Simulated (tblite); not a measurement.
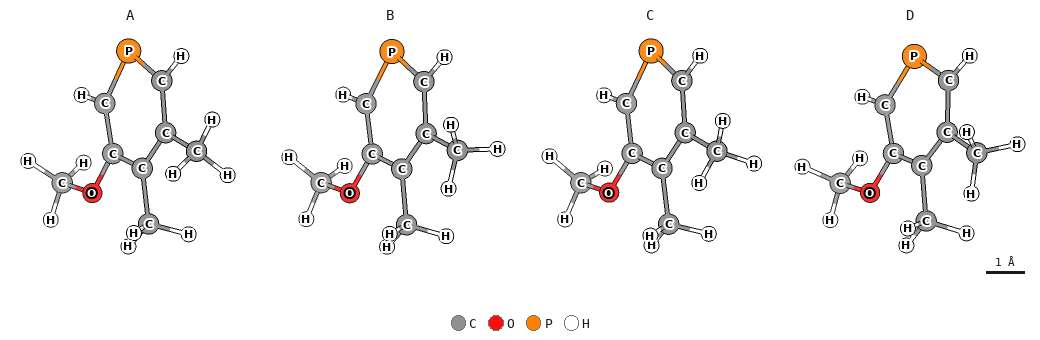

4 geometries from one relaxation of C8H11OP, in shuffled order. The picture is a ball-and-stick view, seen from a free direction.

These are results of GFN2-xTB geometry optimisation, gas phase (tblite 0.8.0), not measurements. 

Put them in the order of the run, from the start to the converged end.

Answer. D, B, C, A. They are steps 0, 47, 65, 136, at +72.3 kJ/mol, +4.86 kJ/mol, +2.53 kJ/mol relative to the last. The atom that moves furthest after the best rigid fit is an H atom (0.89 Å). Largest moves by element: H 0.89 Å, P 0.22 Å, C 0.18 Å, O 0.06 Å. Among the contacts that change: C–C 1.365 → 1.408 Å, C–P 1.757 → 1.724 Å, C–H 1.127 → 1.095 Å, C–H 1.112 → 1.090 Å. Among the angles between lasting bonds that change: C–P–C 110.9° → 100.0°, P–C–C 115.4° → 126.1°, C–C–P 116.0° → 125.8°. Groups turn about C–C by about 55°. The energy falls by 72.3 kJ/mol in 136 geometry steps. The run took 1.1 s on 1 thread of Arm Neoverse V1 (shared host).
